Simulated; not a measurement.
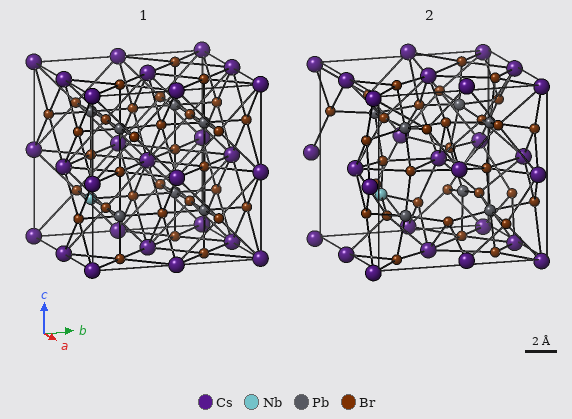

Two geometries of a defect cell of composition Cs₈NbPb₇Br₂₃, drawn at one scale. One is the start of a relaxation, the other its converged end. A ball-and-stick model of the cell of the calculation, seen slightly off an axis.

Level of theory: DFT, PBEsol, PAW, plane waves. (plane-wave cutoff 420 eV; k-point mesh 1 × 1 × 1; mesh shifted by (0.25, 0.25, 0.25); no spin polarisation; atoms relaxed in a fixed cell; force threshold 0.03 eV/Å; at most 80 steps)

Question: Which geometry has the lower energy?

Answer: Structure 2 is the relaxed one. The atoms of the start lie slightly off their symmetric places, so part of the fall in energy undoes that. Over 21 accepted moves (24 points after the start) the energy falls by 2.122 eV per cell of the calculation. Largest force component: 1.3 eV/Å at the start, 0.027 eV/Å at the end. The line search rejected the trial steps at points 5, 21 of the run. 1 step only repeated the SCF at the same geometry. The forces were under the threshold at step 18, but the run went on from there. The atom that moves furthest is a Br atom (1.07 Å roughly along [1 1 1]). Largest moves by element: Br 1.07 Å, Cs 0.66 Å, Nb 0.46 Å, Pb 0.23 Å. The cell doesn't change. Among the contacts that change: Br–Cs 4.153 → 5.443 Å, Br–Cs 4.173 → 5.430 Å, Br–Cs 4.181 → 5.411 Å, Br–Cs 4.188 → 5.335 Å. Bonds break, among them: Br–Cs (4.15 → 5.44 Å), Br–Cs (4.17 → 5.43 Å). Among the angles between lasting bonds that change: Nb–Br–Pb 179.7° → 144.9°, Nb–Br–Pb 178.6° → 145.8°, Cs–Br–Nb 90.5° → 122.6°. Cost: 40 s on 1 × NVIDIA H100 80GB HBM3 with 4 threads of AMD EPYC 7R13 Processor, peak memory 1.4 GiB.
